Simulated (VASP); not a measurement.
# CdF2: what each functional gives, and what it costs, part 4 of 7

How does the gap of CdF2 depend on the functional? LASPH is on for some levels and off for others; the table marks which. The start is a cell from a database of measured crystal structures.

VASP 6.6.1, plane waves and PAW; the level of theory is named at each step.

So far, least gap on mesh and path (eV): step 2 (bands, level LDA, k 5×5×5) 2.80; step 5 (bands, level TB-mBJ, k 5×5×5) 6.62; step 6 (bands, level SCAN, k 5×5×5) 3.64; step 7 (bands, level TPSS, k 5×5×5) 3.34; step 9 (bands, level HSE06, k 5×5×5) 5.19.

## (10) Dielectric constant for the exchange share

This step: PBE; plane waves and PAW (Cd, F) (VASP 6.6.1).

The share of exact exchange of the next level is the inverse of the dielectric constant, which this PBE response run supplies.

Input file INCAR:

```
SYSTEM = CdF2
PREC = Accurate
ENCUT = 520
EDIFF = 1E-08
NELM = 100
ISMEAR = 0
SIGMA = 0.01
LREAL = .FALSE.
ALGO = Normal
GGA = PE
NBANDS = 19
LORBIT = 11
LWAVE = .FALSE.
LCHARG = .FALSE.
KPAR = 4
LEPSILON = .TRUE.
```

Input file POSCAR:

```
CdF2
1.0
    0.0000000000      2.6940000000      2.6940000000
    2.6940000000      0.0000000000      2.6940000000
    2.6940000000      2.6940000000      0.0000000000
Cd F
1 2
Direct
    0.0000000000      0.0000000000      0.0000000000
    0.2500000000      0.2500000000      0.2500000000
    0.7500000000      0.7500000000      0.7500000000
```

Input file KPOINTS:

```
Automatic mesh
0
Gamma
7 7 7
0 0 0
```

PAW data sets: Cd and F (PBE family, release 64).

On the command line:

```console
$ mpirun -np 4 vasp_std
```

Numbers of over 12 decimals in the logs are rounded to 6 here.

The log of the run:

```text
[... set-up lines as in an earlier step ...]
 entering main loop
       N       E                     dE             d eps       ncg     rms          rms(c)
DAV:   1     0.190633904744E+03    0.19063E+03   -0.15872E+04   800   0.139E+03
DAV:   2    -0.435856970963E+01   -0.19499E+03   -0.18909E+03   807   0.350E+02
DAV:   3    -0.125284082210E+02   -0.81698E+01   -0.81454E+01   835   0.785E+01
DAV:   4    -0.125661088868E+02   -0.37701E-01   -0.37698E-01   829   0.542E+00
DAV:   5    -0.125662477475E+02   -0.13886E-03   -0.13886E-03   826   0.298E-01    0.103E+01
DAV:   6    -0.108283071374E+02    0.17379E+01   -0.43274E+00   940   0.391E+01    0.740E+00
DAV:   7    -0.108742760700E+02   -0.45969E-01   -0.89355E-01   790   0.891E+00    0.427E+00
DAV:   8    -0.108675778286E+02    0.66982E-02   -0.14335E-01   766   0.366E+00    0.714E-01
DAV:   9    -0.108585964128E+02    0.89814E-02   -0.36299E-02   897   0.239E+00    0.874E-02
DAV:  10    -0.108591746570E+02   -0.57824E-03   -0.30601E-03   790   0.631E-01    0.120E-01
DAV:  11    -0.108592697179E+02   -0.95061E-04   -0.13736E-04   808   0.128E-01    0.384E-02
DAV:  12    -0.108592929825E+02   -0.23265E-04   -0.45458E-05   790   0.603E-02    0.184E-02
DAV:  13    -0.108592949531E+02   -0.19706E-05   -0.71485E-06   808   0.222E-02    0.318E-03
DAV:  14    -0.108592947293E+02    0.22381E-06   -0.54324E-07   808   0.952E-03    0.953E-04
DAV:  15    -0.108592947626E+02   -0.33290E-07   -0.73967E-08   835   0.259E-03    0.335E-04
DAV:  16    -0.108592947687E+02   -0.61004E-08   -0.17120E-09   628   0.412E-04
   1 F= -.10859295E+02 E0= -.10859295E+02  d E =-.219301E-16
 Linear response reoptimize wavefunctions to high precision
DAV:   1    -0.108592947722E+02   -0.34502E-08   -0.10284E-10   440   0.135E-04
DAV:   2    -0.108592947721E+02    0.70031E-10   -0.41427E-12   422   0.308E-05
 Linear response G [H, r] |phi>, progress :
  Direction:   1
       N       E                     dE             d eps       ncg     rms
RMM:   1    -0.106263069944E+03   -0.10626E+03    0.54510E+01  1462   0.880E+01
RMM:   2    -0.105693527499E+03    0.56954E+00   -0.36094E+00  1198   0.166E+01
RMM:   3    -0.105698233149E+03   -0.47057E-02   -0.13856E-02  1282   0.995E-01
RMM:   4    -0.105698274289E+03   -0.41140E-04   -0.98643E-05  1357   0.699E-02
RMM:   5    -0.105698273315E+03    0.97344E-06    0.38167E-07  1406   0.755E-03
RMM:   6    -0.105698273817E+03   -0.50130E-06   -0.39726E-06  1388   0.273E-03
RMM:   7    -0.105698273738E+03    0.78106E-07    0.11005E-04  1034   0.228E-03
RMM:   8    -0.105698273727E+03    0.11032E-07    0.50439E-04   915   0.227E-03
RMM:   9    -0.105698273487E+03    0.24069E-06    0.46600E-04   910   0.223E-03
RMM:  10    -0.105698273999E+03   -0.51261E-06    0.45330E-04   897   0.226E-03
 Linear response G [H, r] |phi>, progress :
  Direction:   2
       N       E                     dE             d eps       ncg     rms
RMM:   1    -0.105856793141E+03   -0.10586E+03    0.44492E+01  1443   0.865E+01
RMM:   2    -0.104374165346E+03    0.14826E+01   -0.34194E+00  1196   0.163E+01
RMM:   3    -0.104379058999E+03   -0.48937E-02   -0.12969E-02  1285   0.970E-01
RMM:   4    -0.104379089830E+03   -0.30831E-04   -0.68945E-05  1339   0.676E-02
RMM:   5    -0.104379088955E+03    0.87506E-06    0.19733E-05  1403   0.741E-03
RMM:   6    -0.104379089445E+03   -0.48963E-06    0.15576E-05  1371   0.278E-03
RMM:   7    -0.104379089423E+03    0.21982E-07    0.76130E-06  1068   0.237E-03
RMM:   8    -0.104379089554E+03   -0.13122E-06   -0.11577E-04   961   0.235E-03
RMM:   9    -0.104379089459E+03    0.94639E-07   -0.14188E-04   960   0.234E-03
RMM:  10    -0.104379088980E+03    0.47892E-06   -0.14820E-04   950   0.235E-03
 Linear response G [H, r] |phi>, progress :
  Direction:   3
       N       E                     dE             d eps       ncg     rms
RMM:   1    -0.102138537600E+03   -0.10214E+03    0.10495E+02  1438   0.892E+01
RMM:   2    -0.102573917739E+03   -0.43538E+00   -0.37967E+00  1154   0.167E+01
RMM:   3    -0.102579047283E+03   -0.51295E-02   -0.14505E-02  1287   0.982E-01
RMM:   4    -0.102579063058E+03   -0.15775E-04   -0.90742E-05  1303   0.673E-02
RMM:   5    -0.102579062667E+03    0.39047E-06   -0.15321E-06  1355   0.789E-03
RMM:   6    -0.102579062720E+03   -0.52305E-07   -0.12986E-06  1301   0.324E-03
RMM:   7    -0.102579062828E+03   -0.10822E-06   -0.21053E-06  1001   0.282E-03
RMM:   8    -0.102579062836E+03   -0.81188E-08    0.12502E-04   898   0.279E-03
RMM:   9    -0.102579062847E+03   -0.10557E-07    0.15788E-04   897   0.278E-03
RMM:  10    -0.102579062777E+03    0.69275E-07    0.20836E-04   872   0.279E-03
 Linear response to external field (no local field effect), progress :
  Direction:   1
       N       E                     dE             d eps       ncg     rms          rms(c)
RMM:   1    -0.216099423087E+00   -0.21610E+00   -0.69796E-01  1476   0.255E+00
RMM:   2    -0.223923942560E+00   -0.78245E-02   -0.35123E-03  1175   0.413E-01
RMM:   3    -0.223935401309E+00   -0.11459E-04   -0.16105E-05  1254   0.297E-02
RMM:   4    -0.223935480615E+00   -0.79306E-07   -0.10613E-07  1258   0.220E-03
RMM:   5    -0.223935481127E+00   -0.51124E-09   -0.51432E-09  1078   0.229E-04
 change of polarisation eV/A/(eV/A) component  1 :     0.448     0.053     0.034
 dielectric tensor                  component  1 :     3.073     0.244     0.159
 Linear response to external field (no local field effect), progress :
  Direction:   2
       N       E                     dE             d eps       ncg     rms          rms(c)
RMM:   1    -0.200365129610E+00   -0.20037E+00   -0.61900E-01  1494   0.251E+00
RMM:   2    -0.207423242585E+00   -0.70581E-02   -0.30974E-03  1171   0.381E-01
RMM:   3    -0.207433645795E+00   -0.10403E-04   -0.14462E-05  1248   0.278E-02
RMM:   4    -0.207433714047E+00   -0.68252E-07   -0.89950E-08  1255   0.205E-03
RMM:   5    -0.207433714286E+00   -0.23898E-09    0.57064E-10  1060   0.214E-04
 change of polarisation eV/A/(eV/A) component  2 :     0.053     0.415    -0.047
 dielectric tensor                  component  2 :     0.244     2.920    -0.217
 Linear response to external field (no local field effect), progress :
  Direction:   3
       N       E                     dE             d eps       ncg     rms          rms(c)
RMM:   1    -0.166613137823E+00   -0.16661E+00   -0.45797E-01  1417   0.233E+00
RMM:   2    -0.172346362497E+00   -0.57332E-02   -0.32009E-03  1174   0.392E-01
RMM:   3    -0.172360829010E+00   -0.14467E-04   -0.17721E-05  1220   0.290E-02
RMM:   4    -0.172360936551E+00   -0.10754E-06   -0.12169E-07  1236   0.217E-03
RMM:   5    -0.172360937367E+00   -0.81599E-09   -0.63452E-09   989   0.248E-04
 change of polarisation eV/A/(eV/A) component  3 :     0.034    -0.047     0.345
 dielectric tensor                  component  3 :     0.159    -0.217     2.595
 Linear response to external field, progress :
  Direction:   1
       N       E                     dE             d eps       ncg     rms          rms(c)
RMM:   1    -0.194434152403E+00   -0.19443E+00   -0.59239E-01  2888   0.246E+00
RMM:   2    -0.201231170632E+00   -0.67970E-02   -0.32379E-03  2336   0.392E-01    0.683E-01
RMM:   3    -0.198078843434E+00    0.31523E-02   -0.22207E-03  2189   0.368E-01    0.389E-01
RMM:   4    -0.204794475567E+00   -0.67156E-02   -0.37859E-03  2249   0.497E-01    0.536E-02
RMM:   5    -0.206354861829E+00   -0.15604E-02   -0.12299E-04  2334   0.946E-02    0.844E-03
RMM:   6    -0.206484030516E+00   -0.12917E-03   -0.17837E-06  2325   0.105E-02    0.376E-03
RMM:   7    -0.206565781131E+00   -0.81751E-04   -0.78802E-07  2332   0.626E-03    0.472E-04
RMM:   8    -0.206569154504E+00   -0.33734E-05   -0.16688E-08  2324   0.117E-03    0.303E-04
RMM:   9    -0.206566810212E+00    0.23443E-05   -0.10771E-08  2277   0.501E-04    0.337E-05
RMM:  10    -0.206566652872E+00    0.15734E-06   -0.74244E-10  1738   0.130E-04    0.179E-05
RMM:  11    -0.206566468978E+00    0.18389E-06   -0.17791E-09  1176   0.896E-05    0.505E-06
 change of polarisation eV/A/(eV/A) component  1 :     0.389     0.038     0.014
 dielectric tensor                  component  1 :     2.799     0.178     0.065
 Linear response to external field, progress :
  Direction:   2
       N       E                     dE             d eps       ncg     rms          rms(c)
RMM:   1    -0.194331470395E+00   -0.19433E+00   -0.59137E-01  2904   0.247E+00
RMM:   2    -0.201230981954E+00   -0.68995E-02   -0.32900E-03  2341   0.396E-01    0.683E-01
RMM:   3    -0.198079174634E+00    0.31518E-02   -0.22209E-03  2201   0.369E-01    0.389E-01
RMM:   4    -0.204794185851E+00   -0.67150E-02   -0.37827E-03  2255   0.497E-01    0.536E-02
RMM:   5    -0.206353641703E+00   -0.15595E-02   -0.12281E-04  2348   0.945E-02    0.844E-03
RMM:   6    -0.206484755025E+00   -0.13111E-03   -0.17562E-06  2338   0.105E-02    0.376E-03
RMM:   7    -0.206565814114E+00   -0.81059E-04   -0.80653E-07  2339   0.625E-03    0.472E-04
RMM:   8    -0.206569159640E+00   -0.33455E-05   -0.62011E-09  2323   0.115E-03    0.300E-04
RMM:   9    -0.206566890609E+00    0.22690E-05   -0.10593E-08  2284   0.501E-04    0.336E-05
RMM:  10    -0.206566707996E+00    0.18261E-06    0.25425E-09  1722   0.131E-04    0.190E-05
RMM:  11    -0.206566530630E+00    0.17737E-06    0.44468E-10  1227   0.937E-05    0.502E-06
 change of polarisation eV/A/(eV/A) component  2 :     0.023     0.389    -0.017
 dielectric tensor                  component  2 :     0.107     2.799    -0.078
 Linear response to external field, progress :
  Direction:   3
       N       E                     dE             d eps       ncg     rms          rms(c)
RMM:   1    -0.194312088449E+00   -0.19431E+00   -0.59117E-01  2905   0.247E+00
RMM:   2    -0.201231582270E+00   -0.69195E-02   -0.32849E-03  2342   0.396E-01    0.683E-01
RMM:   3    -0.198079194905E+00    0.31524E-02   -0.22208E-03  2201   0.369E-01    0.389E-01
RMM:   4    -0.204794185116E+00   -0.67150E-02   -0.37827E-03  2255   0.497E-01    0.536E-02
RMM:   5    -0.206353408923E+00   -0.15592E-02   -0.12291E-04  2349   0.945E-02    0.844E-03
RMM:   6    -0.206484611522E+00   -0.13120E-03   -0.16540E-06  2338   0.105E-02    0.377E-03
RMM:   7    -0.206565750265E+00   -0.81139E-04   -0.85094E-07  2338   0.626E-03    0.472E-04
RMM:   8    -0.206568956285E+00   -0.32060E-05    0.62130E-09  2327   0.111E-03    0.290E-04
RMM:   9    -0.206566968510E+00    0.19878E-05   -0.15408E-08  2278   0.509E-04    0.358E-05
RMM:  10    -0.206566708573E+00    0.25994E-06    0.19922E-09  1749   0.135E-04    0.220E-05
RMM:  11    -0.206566526561E+00    0.18201E-06    0.12782E-09  1312   0.974E-05    0.511E-06
 change of polarisation eV/A/(eV/A) component  3 :    -0.001     0.007     0.389
 dielectric tensor                  component  3 :    -0.005     0.035     2.799
 Born effective charges drift removed
```

Elapsed: 68 s, on 4 MPI ranks of AMD EPYC 7R43, shared host; peak memory 0.75 GiB; 4.4 min of CPU time.

From OUTCAR (step 10):

```text
   k-points           NKPTS =     20   k-points in BZ     NKDIM =     20   number of bands    NBANDS=     19

   NELECT =      26.0000    total number of electrons

  Total        1.5108724      1.5108724      1.5108724      0.0000000     -0.0000000     -0.0000000
  in kB       61.9035556     61.9035556     61.9035556      0.0000000     -0.0000000     -0.0000000
  external PRESSURE =      61.9035556 kB  Pullay stress =       0.0000000 kB

 POSITION                                       TOTAL-FORCE (eV/Angst)
 -----------------------------------------------------------------------------------
      0.00000      0.00000      0.00000        -0.000000      0.000000     -0.000000
      1.34700      1.34700      1.34700         0.000000      0.000000      0.000000
      4.04100      4.04100      4.04100        -0.000000     -0.000000     -0.000000
 -----------------------------------------------------------------------------------
    total drift:                                0.000000      0.000000      0.000000

 MACROSCOPIC STATIC DIELECTRIC TENSOR (including local field effects in DFT)
 ------------------------------------------------------
           2.799125     0.000000    -0.000000
           0.000000     2.799125     0.000000
           0.000000     0.000000     2.799125
 ------------------------------------------------------

 PIEZOELECTRIC TENSOR (including local field effects)  for field in x, y, z        (C/m^2)
          XX          YY          ZZ          XY          YZ          ZX
  --------------------------------------------------------------------------------
  x     0.00000     0.00000     0.00000     0.00000     0.00000     0.00000
  y     0.00000     0.00000     0.00000     0.00000     0.00000     0.00000
  z     0.00000     0.00000     0.00000     0.00000     0.00000     0.00000

 BORN EFFECTIVE CHARGES (including local field effects) (in |e|, cummulative output)
 ---------------------------------------------------------------------------------
 ion    1
    1     2.43482     0.00000     0.00000
    2     0.00000     2.43482     0.00000
    3     0.00000     0.00000     2.43482
 ion    2
    1    -1.21741     0.00000     0.00000
    2     0.00000    -1.21741     0.00000
    3     0.00000     0.00000    -1.21741
 ion    3
    1    -1.21741     0.00000     0.00000
    2     0.00000    -1.21741     0.00000
    3     0.00000     0.00000    -1.21741

[... 6 parts as in an earlier step ...]

[... 4 further parts left out ...]
```

Energies printed during the response cycles are not total energies of the cell.

This step gave:

```yaml
irreducible_k_points: 20
fermi_energy: -1.315 eV
pressure: 6.190 GPa
valence_top_at_k: -0.2857, 0.4286, 0.1429
gap_on_the_k_mesh: 3.126 eV
```

Electronic dielectric tensor with local fields:

```
2.80 0.00 0.00
0.00 2.80 0.00
0.00 0.00 2.80
```

Born effective charge (e), principal values of the symmetric part by kind of site:

```
atom  atoms with these values    low  middle   high   mean
 Cd1                        1   2.43    2.43   2.43   2.43
  F2                        2  -1.22   -1.22  -1.22  -1.22
```

In full for F2:

```
-1.22  0.00  0.00
 0.00 -1.22  0.00
 0.00  0.00 -1.22
```

The Born charges sum to zero; the printed set may have that rule imposed, so this is no test. The mean Born charge of F, -1.22 e, exceeds its nominal -1, the mark of charge that flows along bonds as atoms move.

## (11) Bands with PBE-EpsX, k 5×5×5

This step: PBE-EpsX, exact-exchange share 1/2.799; plane waves and PAW (Cd, F) (VASP 6.6.1).

Here the share of exact exchange is set to the inverse of the computed dielectric constant, since screening weakens exchange.

Input file INCAR:

```
SYSTEM = CdF2
PREC = Accurate
ENCUT = 520
EDIFF = 1E-06
NELM = 100
ISMEAR = 0
SIGMA = 0.02
LREAL = .FALSE.
ALGO = Normal
LHFCALC = .TRUE.
AEXX = 0.357
GGA = PE
LASPH = .TRUE.
NBANDS = 19
PRECFOCK = Fast
HFRCUT = -1
LORBIT = 11
LWAVE = .FALSE.
LCHARG = .FALSE.
KPAR = 4
```

POSCAR is that of step 10.

Input file KPOINTS:

```
Automatic mesh
0
Gamma
5 5 5
0 0 0
```

Input file KPOINTS_OPT:

```
Line mode
6
Line-mode
Reciprocal
  0.00000000   0.00000000   0.00000000 GAMMA
  0.50000000   0.00000000   0.50000000 X

  0.50000000   0.00000000   0.50000000 X
  0.50000000   0.25000000   0.75000000 W

  0.50000000   0.25000000   0.75000000 W
  0.37500000   0.37500000   0.75000000 K

  0.37500000   0.37500000   0.75000000 K
  0.00000000   0.00000000   0.00000000 GAMMA

  0.00000000   0.00000000   0.00000000 GAMMA
  0.50000000   0.50000000   0.50000000 L

  0.50000000   0.50000000   0.50000000 L
  0.62500000   0.25000000   0.62500000 U

  0.62500000   0.25000000   0.62500000 U
  0.50000000   0.25000000   0.75000000 W

  0.50000000   0.25000000   0.75000000 W
  0.50000000   0.50000000   0.50000000 L

  0.50000000   0.50000000   0.50000000 L
  0.37500000   0.37500000   0.75000000 K

  0.62500000   0.25000000   0.62500000 U
  0.50000000   0.00000000   0.50000000 X
```

On the command line:

```console
$ mpirun -np 4 vasp_std
```

The log of the run:

```text
[banner, memory and clock lines left out]
running    4 mpi-ranks, on    1 nodes
[...]
LDA part: xc-table for (Slater+PW92), standard interpolation
 found WAVECAR, reading the header
 POSCAR, INCAR and KPOINTS ok, starting setup
[...]
HFRCUT set to (new)   10.528053
 reading WAVECAR
 the WAVECAR file was read successfully
 initial charge from wavefunction
 entering main loop
       N       E                     dE             d eps       ncg     rms          rms(c)
DAV:   1    -0.169481599480E+02   -0.16948E+02   -0.10499E+00   380   0.886E+00    0.123E+00
DAV:   2    -0.169707468377E+02   -0.22587E-01   -0.65276E-02   383   0.213E+00    0.108E+00
DAV:   3    -0.169624343539E+02    0.83125E-02   -0.21305E-02   404   0.137E+00    0.677E-01
DAV:   4    -0.169620766070E+02    0.35775E-03   -0.33956E-03   395   0.577E-01    0.435E-01
[...]
DAV:   8    -0.169615036985E+02    0.11202E-04   -0.65051E-06   380   0.383E-02    0.545E-02
DAV:   9    -0.169615016216E+02    0.20769E-05   -0.44125E-06   392   0.239E-02    0.332E-02
DAV:  10    -0.169615015452E+02    0.76478E-07   -0.99411E-07   300   0.111E-02
   1 F= -.16961502E+02 E0= -.16961502E+02  d E =-.284431E-14
 Start KPOINTS_OPT (optional k-point list driver)
k-point batch [1-10\60]
       N       E                     dE             ncg
DAV:   1     0.129076062553E+03   -0.65854E+04      380
DAV:   2    -0.253129402105E+04   -0.26604E+04      409
DAV:   3    -0.268486588161E+04   -0.15357E+03      407
DAV:   4    -0.268700558246E+04   -0.21397E+01      416
DAV:   5    -0.268701654024E+04   -0.10958E-01      419
DAV:   6    -0.268701658396E+04   -0.43718E-04      410
DAV:   7    -0.268701658415E+04   -0.18647E-06      290
[...]
k-point batch [51-60\60]
       N       E                     dE             ncg
DAV:   1     0.163520770792E+03   -0.94977E+04      380
DAV:   2    -0.254944920954E+04   -0.27130E+04      398
DAV:   3    -0.270110972901E+04   -0.15166E+03      419
DAV:   4    -0.270338128475E+04   -0.22716E+01      416
DAV:   5    -0.270339201102E+04   -0.10726E-01      413
DAV:   6    -0.270339205321E+04   -0.42187E-04      413
DAV:   7    -0.270339205337E+04   -0.16514E-06      290
```

Wall time 18 min (4 MPI ranks); peak memory 0.67 GiB; 72 min of CPU time.

From OUTCAR (step 11):

```text
 POSITION                                       TOTAL-FORCE (eV/Angst)
 -----------------------------------------------------------------------------------
      0.00000      0.00000      0.00000        -0.000000      0.000000      0.000000
      1.34700      1.34700      1.34700        -0.000000      0.000000      0.000000
      4.04100      4.04100      4.04100         0.000000     -0.000000     -0.000000
 -----------------------------------------------------------------------------------
    total drift:                               -0.000000      0.000000      0.000000

  FREE ENERGIE OF THE ION-ELECTRON SYSTEM (eV)
  ---------------------------------------------------
  free  energy   TOTEN  =       -16.9615015452 eV

  energy  without entropy=      -16.9615015452  energy(sigma->0) =      -16.96150155

[... 2 parts as in an earlier step ...]

[... 1 further part left out ...]
[key lines of the parts left out:]
E-fermi :  -4.1280
```

The electronic bands at the labelled points (eV, zero at the valence-band top; v1 is the highest filled band, c1 the lowest empty one):

```
    point     v4     v3     v2     v1     c1     c2
        Γ  -1.03  -0.61  -0.61  -0.61   7.18  17.08
        X  -3.19  -0.55  -0.10  -0.09  12.64  13.96
        W  -1.64  -1.64  -0.65   0.00  12.73  15.56
        K  -2.52  -1.01  -0.37  -0.23  12.59  15.13
        Γ  -1.03  -0.61  -0.61  -0.61   7.18  17.08
        L  -1.98  -1.98  -0.47  -0.47  11.67  13.26
        U  -2.52  -1.01  -0.37  -0.23  12.59  15.13
        W  -1.64  -1.64  -0.65   0.00  12.73  15.56
        L  -1.98  -1.98  -0.47  -0.47  11.67  13.26
        K  -2.52  -1.01  -0.37  -0.23  12.59  15.13
jump to U  -2.52  -1.01  -0.37  -0.23  12.59  15.13
        X  -3.19  -0.55  -0.10  -0.09  12.64  13.96
```

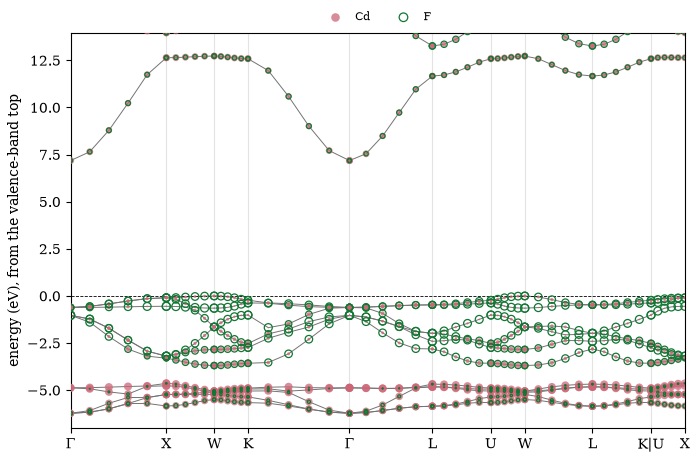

Electronic bands along the path; dots are coloured as in the legend, and their area grows with the weight.

The gap is 7.18 eV, indirect, from W to Γ. Against LDA that is +4.39 eV; this run took 38 times the core time, on fewer points of the path.

(Part 4 of 7 ends here.)

[Lines on the potential files, build, host, timing and source positions are cut from VASP's logs without a mark.]

[Logs are printed without paths, hosts, clocks, repeated set-up lines and the standing remarks that a program may print on its own settings, such as how far it seeks lower states.]

[Hosts, paths, dates, database ids (printed as entryN), source tags and the programs' standing remarks are cut or masked in the printed files.]

[A measured line is paired with the nearest computed mode of its activity, which favours agreement.]

[In band tables of VASP the shares of atoms and orbitals are scaled to a sum of 1 inside the atoms' spheres.]
